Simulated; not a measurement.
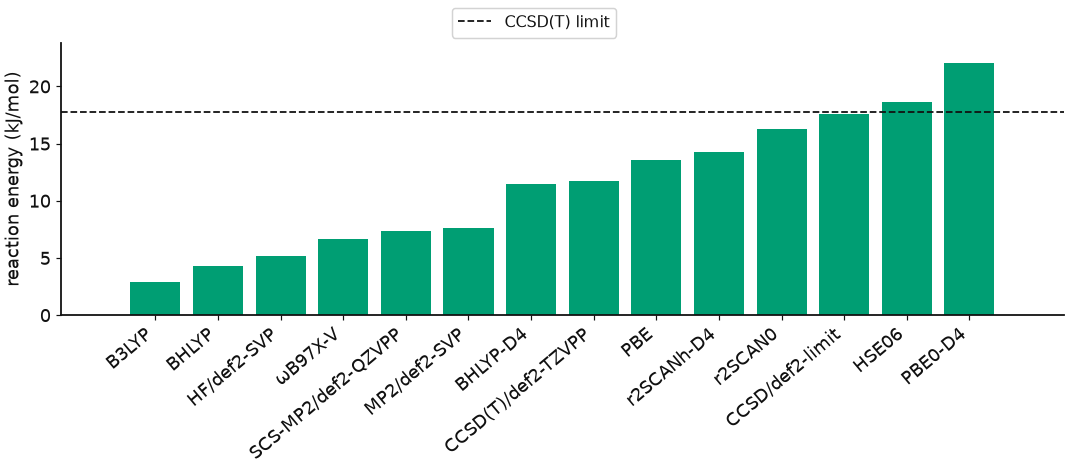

Electronic reaction energy of SiAsNH₆ (N[AsH][SiH3]) + H₂O (O) → AsNH₄O (N[AsH]O) + SiH₄ ([SiH4]) (SMILES in brackets) at several levels (functionals in def2-TZVPP unless a basis is named), isolated molecules at PBE0-D4 triple-zeta geometries, minima by their frequencies, no zero-point or thermal terms. The line is frozen-core CCSD(T) at the basis limit (MP2 extrapolated from triple and quadruple zeta, plus CCSD(T) less MP2 in a smaller set). No dispersion term is added to B3LYP, BHLYP, PBE, r2SCAN0 and HSE06. The distance of HF/def2-SVP, SCS-MP2/def2-QZVPP, MP2/def2-SVP and CCSD(T)/def2-TZVPP to the limit includes basis error. The limit lies 6.0 kJ/mol from CCSD(T)/def2-TZVPP, so the line itself is uncertain by a part of that.

Question: What range do the values span, the line included?

Answer: From 2.9 kJ/mol (B3LYP) to 22.0 kJ/mol (PBE0-D4).

Question: Give the values.

Answer:
```tsv
level	kJ/mol	less CCSD(T) limit
B3LYP	2.9	−14.8
BHLYP	4.3	−13.5
HF/def2-SVP	5.2	−12.5
ωB97X-V	6.6	−11.1
SCS-MP2/def2-QZVPP	7.3	−10.4
MP2/def2-SVP	7.6	−10.1
BHLYP-D4	11.4	−6.3
CCSD(T)/def2-TZVPP	11.8	−6.0
PBE	13.5	−4.2
r2SCANh-D4	14.3	−3.5
r2SCAN0	16.3	−1.4
CCSD/def2-limit	17.6	−0.2
HSE06	18.7	0.9
PBE0-D4	22.0	4.3
CCSD(T) limit	17.7	0.0
```

Caveats: no scalar relativity up to krypton; outer-core shells are correlated without core-valence functions, which makes the correlated values less sure.
